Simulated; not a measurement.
# States layer by layer in Li/Nb(100)

The density of states of Li/Nb(100), projected onto the atoms of each layer (PBE-D3(BJ), 5 × 5 k-points in the plane). Symbols along the top name the layers, the dashed line is the Fermi level. The brightest or darkest 1 % of values share one colour.

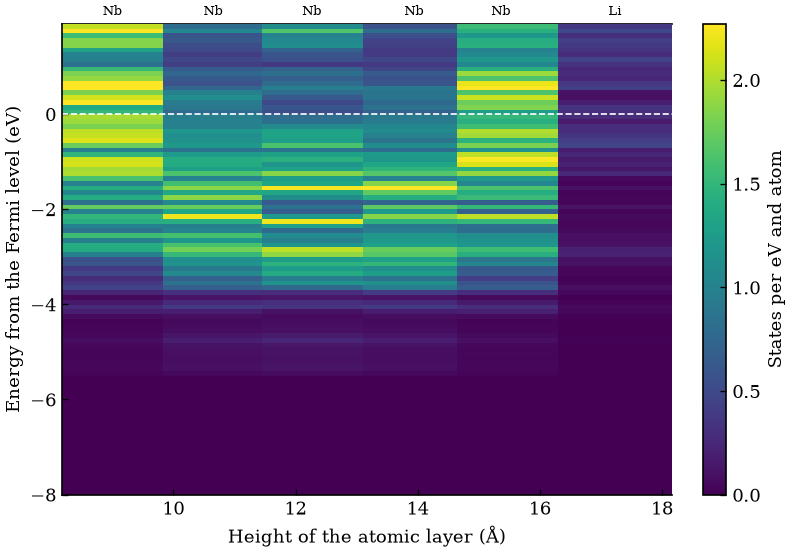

Within 1 eV of the Fermi level the Nb layer at 9.0 Å has the most states, 1.99 per eV and atom, and the Li layer at 17.2 Å (one atom a cell, where full layers have four) the fewest, 0.27. There is one Li atom to 43.6 Å² of surface. Li sits on the upper face alone, in hollows; whether it would rather sit elsewhere isn't told here. The lower face is bare. Only some of the empty bands were computed, so the map stops below the last of them and may lack states near its top.

Run time: 3.9 min on 4 threads of Arm Neoverse V1, shared host (relaxation of atoms and DOS, PBE-D3(BJ), LiNb20, 21 atoms, k-mesh 5×5×1, cutoff 420 eV).
